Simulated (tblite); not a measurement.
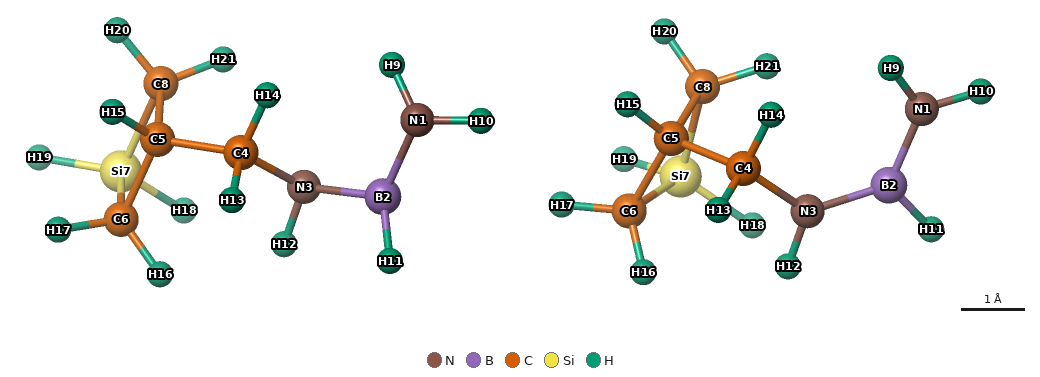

Two geometries of C4H13BN2Si, drawn at one scale. One is the start of a relaxation, the other its converged end. The picture is a ball-and-stick view, seen at a tilt.

These are results of tblite, GFN2-xTB geometry optimisation, gas phase, not measurements. 

### Which of the two is the end point?

The right one is the relaxed one. After 153 geometry steps the energy has fallen by 36.7 kcal/mol. H11 moves most after the best rigid fit: 1.85 Å. By element the largest moves are H 1.85 Å, N 0.82 Å, Si 0.65 Å, C 0.59 Å, B 0.59 Å. Some distances before and after: N1–B2 1.517 → 1.402 Å, B2–N3 1.506 → 1.403 Å, C6–Si7 1.850 → 1.911 Å, N3–H12 1.053 → 1.007 Å. Bond angles that change, for instance: B2–N3–C4 107.8° → 129.3°, B2–N1–H9 114.3° → 124.3°, B2–N1–H10 113.9° → 122.7°.

Run time: the GFN2-xTB geometry optimisation behind this (21 atoms in its input) took 2.1 s (wall time) on one thread of Arm Neoverse N1, with a peak memory of 0.18 GiB. The host was shared with other jobs, which can slow a run.
